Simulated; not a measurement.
# InTe monolayer: modes against biaxial strain in the plane of the sheet, part 2 of 2

Wanted: the shifts of the zone-centre modes of InTe monolayer with strain.

DFT PBE, scalar-relativistic, plane waves, PAW; PAW set soft_1.

So far. Step 3 (Tight relaxation): The largest force component left is 0.42 meV/Å, within the tolerances set.

### Step 4. Modes at rest

The force constants come from the linear response of the density to a displacement.

The modes at rest are the reference of the series.

The input, input.yaml:

```yaml
crystal:
  lattice:
    - [4.383239342, 0.0, 0.0]
    - [-2.191619671, 3.7959966211, 0.0]
    - [0.0, 0.0, 34.500008]
  atoms:
    - { symbol: In, position: [0.3333333333, 0.6666666667, 0.3597463022] }
    - { symbol: In, position: [0.3333333333, 0.6666666667, 0.2779347093] }
    - { symbol: Te, position: [0.6666666667, 0.3333333333, 0.3998381146] }
    - { symbol: Te, position: [0.6666666667, 0.3333333333, 0.2378428969] }
  periodic: [true, true, false]
kpoints:
  mp_grid: { grid: [9, 9, 1] }
hamiltonian:
  xc: pbe
  pseudopotentials: { kind: paw, paw: { folder: soft_1 } }
scf:
  occupations: { method: fixed }
output:
  eigenvalues: true
phonons:
  method: dfpt
```

Run with:

```console
$ dft run input.yaml --threads 4 --pin off --max-ram 16384MiB --backend cpu --events-out ev --progress --plain --runs-dir out
```

Numbers of over 12 decimals in the logs are rounded to 6 here.

Log:

```text
Warning: crystal.symmetry: narrowed to the stabiliser of the run's FFT grids — unitary ops 12 → 6. A phonons.method: dfpt run fills in the rows of the dynamical matrix that it does not solve by its symmetry operations, which is exact only for operations that map its FFT grids onto themselves: filled in by any other, the frequencies could depend on the order in which like atoms are typed, or, by more than the grids' own error, on where the crystal sits among the grids' points. Excluded: 6 operations. The run can therefore solve more perturbations, solve them on more k-points, or both, and cost more. [rest of the remark cut]
[...]
Crystal: 4 atoms, lattice volume = 574.037 Å³
Basis set: ecut = 420 eV, 11293 PW (Γ), exchange–correlation on 60×60×480 points (8 copies of the dense FFT grid, shifted against one another)
Bands: 35, of which v1, the nominal top of the filled ones, is band 29 counted from 1 (28 counted from 0)
Symmetry: 12 space group operations
k-points: 25 of 81 (irreducible under 2 space group operations, time reversal used)
[...]
SCF iter  12: F=-25157.298708 eV  HF=-25157.298708 eV  |F-HF|=6.55e-11  |Δ(HF+E_count)|=  1.09e-11  Δρ=3.33e-8  dr2=1.16e-11  ethr=1.00e-12  ⟨swp⟩=27.7  Hψ=8769  notcnv=0
SCF 1 converged in 12 iterations: F = -25157.298708 eV  dr2 = 1.16e-11
[...]
DFPT response loops at Γ: preconditioner auto → none (the input reference at scf.mixing.eps_inf says where Resta's filter doesn't serve); β = 0.50; Broyden in place of MSR1
SCF converged after 12 iterations
Free energy (F): -25157.298708 eV
[...]
Internal energy: -25157.298708 eV  (E = F + TS)
E sigma→0 (E₀):  -25157.298708 eV
Fermi energy:    -5.411887 eV
[...]
--- Band table (eV; the first three rows and the last of 25) ---
  k-point 0: bands = [... 25 lower, -5.8386, -5.7302, -5.7302, -5.4638, -4.0668, -3.1874, -1.6593 (-1.6593°), -1.6593 (-1.6593°), ... 2 higher]
  k-point 1: bands = [... 25 lower, -6.3540, -5.9959, -5.8678, -5.4119, -3.5228, -2.6939, -1.9483, -1.4936 (-1.4936°), ... 2 higher]
  k-point 2: bands = [... 25 lower, -6.9514, -6.3379, -6.1738, -5.5271, -3.2270, -2.9915, -1.4131 (-1.4131°), -1.2177 (-1.2177°), ... 2 higher]
  k-point 24: bands = [... 25 lower, -7.5690, -7.2878, -6.7715, -6.0016, -3.0573, -2.6170, -1.8807, -0.8725, ... 2 higher]
  ° read free of the cell's end (the report's vacuum.weakly_bound_levels)
--- Phonons (Γ-DFPT): 8 representative perturbations + reference, on 25 of 81 k-points (Σ response iterations 32) ---
  ASR residual: 1.585e-5 → 0.000e0 eV/Å²; symmetrization residual: 4.916e-5 eV/Å²
  The last average, over the group as it would stand without the narrowing to the FFT grids, took up to 7.776e-6 eV/Å² of the zone centre's force constants
  ASR residual per site (eV/Å²): 4.77e-6 1.59e-5 5.60e-6 5.17e-6
  Γ frequencies (cm⁻¹): 0.00 0.00 0.00 31.24 31.24 79.46 130.47 130.47 134.89 134.89 152.68 194.03
  non-analytic LO–TO correction: not included (Born effective charges unavailable; polar crystals: no LO–TO splitting at Γ)
```

It took 94 s on 4 threads of Intel Xeon Platinum 8488C (Sapphire Rapids), shared host; peak memory 2.3 GiB.

This step gave:

| Quantity | Value |
| --- | --- |
| sum-rule residual before enforcement | 1.59e-5 eV/Å² |
| point group | -6m2 |
| highest optical mode at the zone centre (no LO-TO term) | 194.0 cm⁻¹ |
| lowest optical zone-centre mode | 31.24 cm⁻¹ |

Without the LO-TO term. Patterns of degenerate modes are one choice out of their space. Modes at Γ, with each element's share of the kinetic energy:

```tsv
mode	frequency (cm⁻¹)	symmetry	In %	Te %
1	0.0	acoustic	47	53
2	0.0	acoustic	47	53
3	0.0	acoustic	47	53
4	31.2	E''	49	51
5	31.2	E''	49	51
6	79.5	A1'	15	85
7	130.5	E''	51	49
8	130.5	E''	51	49
9	134.9	E'	53	47
10	134.9	E'	53	47
11	152.7	A2''	53	47
12	194.0	A1'	85	15
```

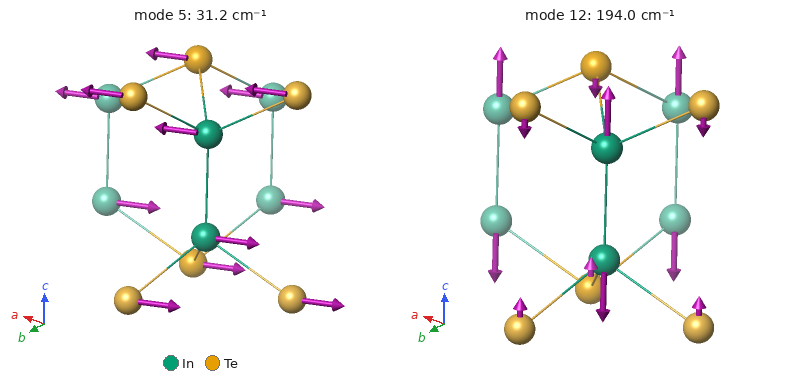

Displacement patterns of modes 5 and 12 at Γ; arrows are exaggerated. Some periodic images of atoms are drawn too.

Before it was imposed, the acoustic sum rule was missed by 1.6e-5 eV/Å². Small misses are needed for a sound result but don't prove that mesh and cutoff are converged. The lowest optical mode is real, 31.2 cm⁻¹.

### Step 5. Relaxation of a member: biaxial strain of +5 % in the plane of the sheet

The cell takes a biaxial strain of +5 % in the plane of the sheet. The cell is held, and the atoms relax in it.

The input, input.yaml:

```yaml
crystal:
  lattice:
    - [4.6024013091, 0.0, 0.0]
    - [-2.3012006545, 3.9857964521, 0.0]
    - [0.0, 0.0, 34.500008]
  atoms:
    - { symbol: In, position: [0.3333333333, 0.6666666667, 0.3599461556] }
    - { symbol: In, position: [0.3333333333, 0.6666666667, 0.2777348559] }
    - { symbol: Te, position: [0.6666666667, 0.3333333333, 0.3972754056] }
    - { symbol: Te, position: [0.6666666667, 0.3333333333, 0.2404056059] }
  periodic: [true, true, false]
kpoints:
  mp_grid: { grid: [9, 9, 1] }
hamiltonian:
  xc: pbe
  pseudopotentials: { kind: paw, paw: { folder: soft_1 } }
scf:
  occupations: { method: gaussian, width: 0.02 }
output:
  forces: true
  stress: true
  eigenvalues: true
relax:
  adjacent_minimum: "off"
  f_tol: 0.001
  max_steps: 60
```

Log:

```text
[...]
F+E_penalty+E_count = -25157.17983648 eV   max|allowed force component| = 4.607e-4 eV/Å
  cell:  # Å, volume = 632.8762 Å³
    - [4.602401, -2.8867495603820946e-11, 0.0]
    - [-2.301201, 3.985796, 0.0]
    - [0.0, 0.0, 34.500008]
  atoms:
    - { symbol: In, position: [0.333333, 0.666667, 0.360003] }
    - { symbol: In, position: [0.333333, 0.666667, 0.277678] }
    - { symbol: Te, position: [0.666667, 0.333333, 0.396617] }
    - { symbol: Te, position: [0.666667, 0.333333, 0.241064] }
[key lines of the parts left out:]
SCF converged after 4 iterations
Free energy (F): -25157.179836 eV
Fermi energy:    -5.005475 eV
P = ½ c Tr σ = -2.0502 N/m
```

Run time: 21 s. Hardware: 4 threads; peak memory 1.1 GiB.

Relaxation path:

```tsv
step	energy less that of the first step (eV)	largest force component (eV/Å)
1	0.0000	0.1103
2	-0.0004	0.0980
3	-0.0024	0.0015
4	-0.0024	0.0014
5	-0.0024	0.0005
```

Forces are held to the 12 operations that the run works with; a distortion that breaks them can't arise in this run.

The atoms that moved most (Å):

```tsv
atom	dx	dy	dz	length
Te3	0.000	0.000	-0.023	0.023
Te4	0.000	0.000	0.023	0.023
```

The relaxed structure:

```xyz
4
Lattice="4.6024 0.0000 0.0000 -2.3012 3.9858 0.0000 0.0000 0.0000 34.5000" Properties=species:S:1:pos:R:3
In    0.0000    2.6572   12.4201
In    0.0000    2.6572    9.5799
Te    2.3012    1.3286   13.6833
Te    2.3012    1.3286    8.3167
```

This step gave:

| Quantity | Value |
| --- | --- |
| gap on the k-mesh | 0.5826 eV |
| area per atom | 4.586 Å² |

The largest force component left is 0.46 meV/Å.

### Step 6. Zone-centre modes of the member: biaxial strain of +5 % in the plane of the sheet

The zone-centre modes follow for biaxial strain of +5 % in the plane of the sheet.

The input, input.yaml:

```yaml
crystal:
  lattice:
    - [4.6024013091, 0.0, 0.0]
    - [-2.3012006545, 3.9857964521, 0.0]
    - [0.0, 0.0, 34.500008]
  atoms:
    - { symbol: In, position: [0.3333333333, 0.6666666667, 0.3600034607] }
    - { symbol: In, position: [0.3333333333, 0.6666666667, 0.2776775508] }
    - { symbol: Te, position: [0.6666666667, 0.3333333333, 0.3966172943] }
    - { symbol: Te, position: [0.6666666667, 0.3333333333, 0.2410637172] }
  periodic: [true, true, false]
kpoints:
  mp_grid: { grid: [9, 9, 1] }
hamiltonian:
  xc: pbe
  pseudopotentials: { kind: paw, paw: { folder: soft_1 } }
scf:
  occupations: { method: fixed }
output:
  eigenvalues: true
phonons:
  method: dfpt
```

Log:

```text
[...]
Crystal: 4 atoms, lattice volume = 632.876 Å³
Basis set: ecut = 420 eV, 12469 PW (Γ), exchange–correlation on 64×64×480 points (8 copies of the dense FFT grid, shifted against one another)
Bands: 35, of which v1, the nominal top of the filled ones, is band 29 counted from 1 (28 counted from 0)
Symmetry: 12 space group operations
k-points: 25 of 81 (irreducible under 2 space group operations, time reversal used)
[...]
SCF iter  11: F=-25157.179836 eV  HF=-25157.179836 eV  |F-HF|=1.09e-11  |Δ(HF+E_count)|=  1.82e-11  Δρ=5.31e-8  dr2=1.88e-11  ethr=1.00e-12  ⟨swp⟩=28.1  Hψ=8932  notcnv=0
SCF 1 converged in 11 iterations: F = -25157.179836 eV  dr2 = 1.88e-11
[...]
SCF converged after 11 iterations
Free energy (F): -25157.179836 eV
[...]
Internal energy: -25157.179836 eV  (E = F + TS)
E sigma→0 (E₀):  -25157.179836 eV
Fermi energy:    -5.297417 eV
[...]
--- Band table (eV; the first three rows and the last of 25) ---
  k-point 0: bands = [... 25 lower, -6.2096, -6.0842, -6.0842, -5.4120, -4.7148, -3.6655, -2.1038, -2.1038, ... 2 higher]
  k-point 1: bands = [... 25 lower, -6.5302, -6.3410, -6.1974, -5.2974, -4.1743, -3.2705, -2.3215, -1.9293, ... 2 higher]
  k-point 2: bands = [... 25 lower, -6.8220, -6.6304, -6.4526, -5.4395, -3.7318, -3.2317, -1.9011, -1.5884, ... 2 higher]
  k-point 24: bands = [... 25 lower, -7.4530, -7.3414, -6.5941, -5.9470, -3.2950, -2.5627, -2.0328, -1.3769, ... 2 higher]
[...]
ASR residual: 6.476e-5 → 0.000e0 eV/Å²; symmetrization residual: 6.242e-5 eV/Å²
[...]
ASR residual per site (eV/Å²): 6.48e-5 3.94e-5 4.84e-5 2.06e-5
[...]
```

It took 88 s on 4 threads; peak memory 2.4 GiB.

Numbers from this step:

| Item | Value |
| --- | --- |
| sum-rule residual before enforcement | 6.48e-5 eV/Å² |
| highest optical mode at the zone centre (no LO-TO term) | 179.1 cm⁻¹ |
| lowest optical zone-centre mode | 30.63 cm⁻¹ |

Without the LO-TO term. Patterns of degenerate modes are one choice out of their space. The modes at Γ (shares of kinetic energy by element, %):

```tsv
mode	frequency (cm⁻¹)	symmetry	In %	Te %
1	0.0	acoustic	47	53
2	0.0	acoustic	47	53
3	0.0	acoustic	47	53
4	30.6	E''	50	50
5	30.6	E''	50	50
6	73.5	A1'	11	89
7	119.7	E''	50	50
8	119.7	E''	50	50
9	124.6	E'	53	47
10	124.6	E'	53	47
11	133.9	A2''	53	47
12	179.1	A1'	89	11
```

The lowest optical mode is real, 30.6 cm⁻¹, and the highest lies at 179.1 cm⁻¹.

For the highest optical mode at the zone centre (no LO-TO term), step 4 gave 194 cm⁻¹; this run, with strain 5 %, gives 179 cm⁻¹ (-8 %).

### Step 7. A member of the series: biaxial strain of -3 % in the plane of the sheet

The cell takes a biaxial strain of -3 % in the plane of the sheet. The cell is held, and the atoms relax in it.

The input, input.yaml:

```yaml
crystal:
  lattice:
    - [4.2517421618, 0.0, 0.0]
    - [-2.1258710809, 3.6821167225, 0.0]
    - [0.0, 0.0, 34.500008]
  atoms:
    - { symbol: In, position: [0.3333333333, 0.6666666667, 0.3596513328] }
    - { symbol: In, position: [0.3333333333, 0.6666666667, 0.2780296787] }
    - { symbol: Te, position: [0.6666666667, 0.3333333333, 0.401095182] }
    - { symbol: Te, position: [0.6666666667, 0.3333333333, 0.2365858295] }
  periodic: [true, true, false]
kpoints:
  mp_grid: { grid: [9, 9, 1] }
hamiltonian:
  xc: pbe
  pseudopotentials: { kind: paw, paw: { folder: soft_1 } }
scf:
  occupations: { method: gaussian, width: 0.02 }
output:
  forces: true
  stress: true
  eigenvalues: true
relax:
  adjacent_minimum: "off"
  f_tol: 0.001
  max_steps: 60
```

Log:

```text
[...]
Crystal: 4 atoms, lattice volume = 540.112 Å³
Basis set: ecut = 420 eV, 10501 PW (Γ), exchange–correlation on 60×60×480 points (8 copies of the dense FFT grid, shifted against one another)
Bands: 35, of which v1, the nominal top of the filled ones, is band 29 counted from 1 (28 counted from 0)
Symmetry: 12 space group operations
[...]
F+E_penalty+E_count = -25157.24705361 eV   max|allowed force component| = 8.370e-4 eV/Å
  cell:  # Å, volume = 540.1118 Å³
    - [4.251742, 0.0, 0.0]
    - [-2.125871, 3.682117, 0.0]
    - [0.0, 0.0, 34.500008]
  atoms:
    - { symbol: In, position: [0.333333, 0.666667, 0.359605] }
    - { symbol: In, position: [0.333333, 0.666667, 0.278076] }
    - { symbol: Te, position: [0.666667, 0.333333, 0.401723] }
    - { symbol: Te, position: [0.666667, 0.333333, 0.235958] }
[key lines of the parts left out:]
SCF converged after 5 iterations
Free energy (F): -25157.247054 eV
Fermi energy:    -4.597577 eV
P = ½ c Tr σ = 1.7687 N/m
```

Elapsed: 16 s, on 4 threads; peak memory 0.96 GiB; 61 s of CPU time.

Step by step:

```tsv
step	energy less that of the first step (eV)	largest force component (eV/Å)
1	0.0000	0.1459
2	0.0028	0.2006
3	-0.0032	0.0041
4	-0.0032	0.0008
```

Relaxation step 2 was tried and not accepted.

The run keeps the 12 symmetry operations that it works with, so distortions that break them were not tested.

The atoms that moved most (Å):

```tsv
atom	dx	dy	dz	length
Te4	0.000	0.000	-0.022	0.022
Te3	0.000	0.000	0.022	0.022
```

This step gave:

```
gap on the k-mesh : 1.686 eV
area per atom     : 3.914 Å²
```

The largest force component left is 0.84 meV/Å.

### Step 8. Zone-centre modes of the member: biaxial strain of -3 % in the plane of the sheet

The zone-centre modes follow for biaxial strain of -3 % in the plane of the sheet.

The input, input.yaml:

```yaml
crystal:
  lattice:
    - [4.2517421618, 0.0, 0.0]
    - [-2.1258710809, 3.6821167225, 0.0]
    - [0.0, 0.0, 34.500008]
  atoms:
    - { symbol: In, position: [0.3333333333, 0.6666666667, 0.3596052784] }
    - { symbol: In, position: [0.3333333333, 0.6666666667, 0.2780757331] }
    - { symbol: Te, position: [0.6666666667, 0.3333333333, 0.4017233045] }
    - { symbol: Te, position: [0.6666666667, 0.3333333333, 0.235957707] }
  periodic: [true, true, false]
kpoints:
  mp_grid: { grid: [9, 9, 1] }
hamiltonian:
  xc: pbe
  pseudopotentials: { kind: paw, paw: { folder: soft_1 } }
scf:
  occupations: { method: fixed }
output:
  eigenvalues: true
phonons:
  method: dfpt
```

Log:

```text
[...]
Crystal: 4 atoms, lattice volume = 540.112 Å³
Basis set: ecut = 420 eV, 10501 PW (Γ), exchange–correlation on 60×60×480 points (8 copies of the dense FFT grid, shifted against one another)
Bands: 35, of which v1, the nominal top of the filled ones, is band 29 counted from 1 (28 counted from 0)
Symmetry: 12 space group operations
[...]
k-point 24: bands = [... 25 lower, -7.5188, -7.2194, -6.8600, -6.0206, -2.9428, -2.6497, -1.8820, -0.6087, ... 2 higher]
  ° read free of the cell's end (the report's vacuum.weakly_bound_levels)
[...]
ASR residual: 3.907e-5 → 0.000e0 eV/Å²; symmetrization residual: 7.920e-5 eV/Å²
[...]
ASR residual per site (eV/Å²): 3.91e-5 3.67e-5 3.42e-5 1.17e-5
[...]
[key lines of the parts left out:]
SCF converged after 12 iterations
Free energy (F): -25157.247054 eV
Fermi energy:    -5.440687 eV
```

It took 88 s on 4 threads; peak memory 2.1 GiB; 5.4 min of CPU time.

This step gave:

| Property | Result |
| --- | --- |
| sum-rule residual before enforcement | 3.91e-5 eV/Å² |
| highest optical mode at the zone centre (no LO-TO term) | 202.3 cm⁻¹ |
| lowest optical zone-centre mode | 31.2 cm⁻¹ |

Without the LO-TO term. Patterns of degenerate modes are one choice out of their space. The modes at Γ (shares of kinetic energy by element, %):

```tsv
mode	frequency (cm⁻¹)	symmetry	In %	Te %
1	0.0	acoustic	47	53
2	0.0	acoustic	47	53
3	0.0	acoustic	47	53
4	31.2	E''	48	52
5	31.2	E''	48	52
6	82.3	A1'	17	83
7	135.6	E''	52	48
8	135.6	E''	52	48
9	139.7	E'	53	47
10	139.7	E'	53	47
11	162.6	A2''	53	47
12	202.3	A1'	83	17
```

The lowest optical mode is real, 31.2 cm⁻¹, and the highest lies at 202.3 cm⁻¹.

For the highest optical mode at the zone centre (no LO-TO term), step 4 gave 194 cm⁻¹; this run, with strain -3 %, gives 202 cm⁻¹ (+4 %).

### Step 9. All members side by side

The members are set side by side, also those not shown above.

Energies are extrapolated to zero smearing, and E0 is that at rest; the cell is clamped and the atoms are relaxed. State of the crystal along the series:

```tsv
strain (%)	E - E0 (meV/atom)	gap on mesh (eV)
-3	12.91	1.686
-2	5.606	1.71
-1	1.37	1.525
0	0	1.345
1	1.313	1.173
2	5.111	1.009
3	11.22	0.8556
4	19.48	0.713
5	29.72	0.5826
```

Optical modes are counted from below at rest and tracked from member to member by their patterns, and modes that stay within 0.3 cm⁻¹ of each other stand once; labels, where given, are those at rest; the cell is clamped and the atoms are relaxed. Optical modes along the series:

```tsv
strain (%)	optical mode 1 E'' (cm⁻¹)	optical mode 2 A1' (cm⁻¹)	optical mode 3 E'' (cm⁻¹)	optical mode 4 E' (cm⁻¹)	optical mode 5 A2'' (cm⁻¹)	optical mode 6 A1' (cm⁻¹)
-3	31.2	82.32	135.6	139.7	162.6	202.3
-2	31.24	81.42	134	138.2	159.3	199.6
-1	31.26	80.47	132.3	136.6	156	196.8
0	31.24	79.46	130.5	134.9	152.7	194
1	31.19	78.4	128.5	133	149.3	191.2
2	31.11	77.27	126.4	131.1	145.7	188.3
3	30.99	76.07	124.2	129	142	185.3
4	30.82	74.82	122	126.9	138.1	182.2
5	30.63	73.51	119.7	124.6	133.9	179.1
```

Value and slope at zero strain of a cubic (a lower polynomial where under five rows exist) through the rows within 2 % of rest. Slopes at rest:

```tsv
mode	frequency (cm⁻¹)	shift per percent of strain (cm⁻¹)
optical mode 1 E''	31.2	-0.04
optical mode 2 A1'	79.5	-1.03
optical mode 3 E''	130.5	-1.91
optical mode 4 E'	134.9	-1.8
optical mode 5 A2''	152.7	-3.38
optical mode 6 A1'	194	-2.82
```

### Step 10. Outcome

```
members                                                          : 9
highest optical mode at the zone centre (no LO-TO term), at rest : 194.0 cm⁻¹
optical mode 3 E'', shift per percent                            : -1.91 cm⁻¹
optical mode 4 E', shift per percent                             : -1.80 cm⁻¹
optical mode 5 A2'', shift per percent                           : -3.38 cm⁻¹
optical mode 6 A1', shift per percent                            : -2.82 cm⁻¹
```

The fastest shift in the table of slopes is -3.4 cm⁻¹ for each percent (optical mode 5 A2''). These are harmonic frequencies at zero temperature: anharmonic shifts, linewidths and thermal expansion are left out. Spin-orbit coupling is left out, which can matter for the heavy elements here. The starting cell was built on a prototype and not taken from a measurement. Only the zone centre was solved, so an instability at another wavevector cannot show here. In a sheet the LO-TO splitting vanishes at the zone centre, so no such term is missing here.

[Logs are printed without paths, hosts, clocks, repeated set-up lines and the standing remarks that a program may print on its own settings, such as how far it seeks lower states.]

[Hosts, paths, dates, database ids (printed as entryN), source tags and the programs' standing remarks are cut or masked in the printed files.]
